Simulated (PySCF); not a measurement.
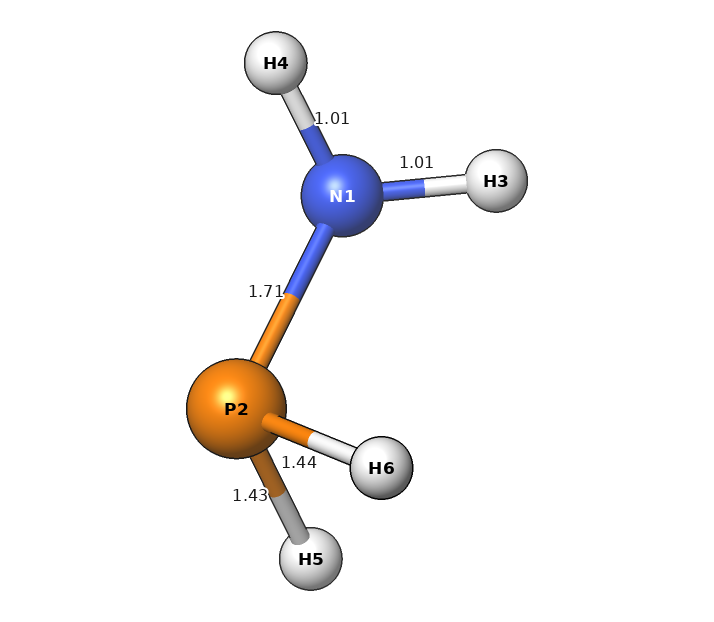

The numbers beside the sticks are distances in Å. Sticks don't show bond order. The computed structure is the end point of a PBE0-D3(BJ)/def2-SVP optimisation. No frequency run is at hand to confirm it as a minimum.

Q: Which of the marked bonds are single, double, triple or aromatic?

A: N1–P2 single; N1–H3 single; N1–H4 single; P2–H5 single; P2–H6 single.

Q: Give the structure as SMILES.

A: NP

Run time: the PBE0-D3(BJ)/def2-SVP geometry optimisation behind this (6 atoms in its input) took 3.9 s of wall time on one thread (processor not recorded).
